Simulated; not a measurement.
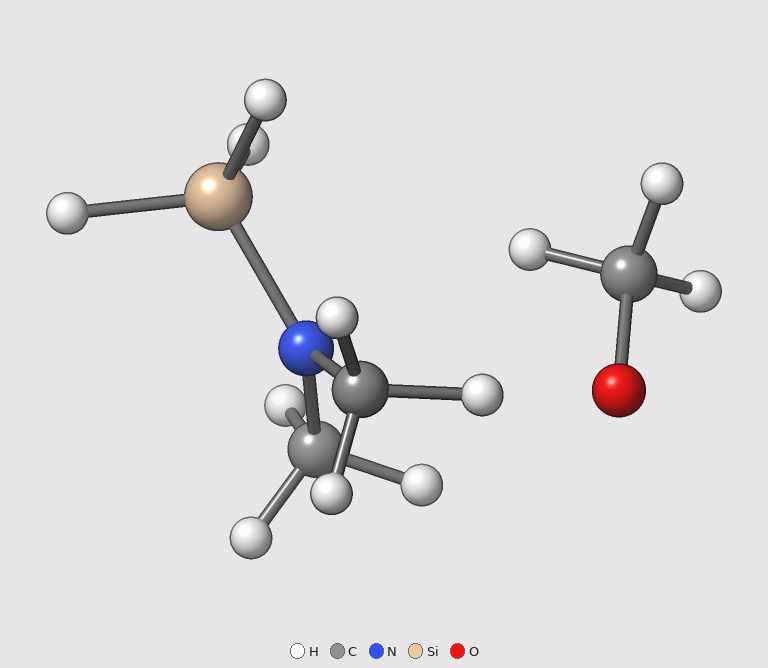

The species is neutral and a spin doublet. The geometry was computed by a saddle-point search with PBE0-D4/def2-TZVP. Method: UKS ωB97M-V/def2-TZVPP.

What does the calculation give?

The species is C₃H₁₂NOSi.
- ⟨S²⟩ of the determinant: 0.758

The wB97M-V/def2-TZVPP run behind this (18 atoms in its input) took 17 s on one NVIDIA H100 GPU, with 5 threads of AMD EPYC 7R13. The host and GPU were shared, so the time is rough. The program was a development build.
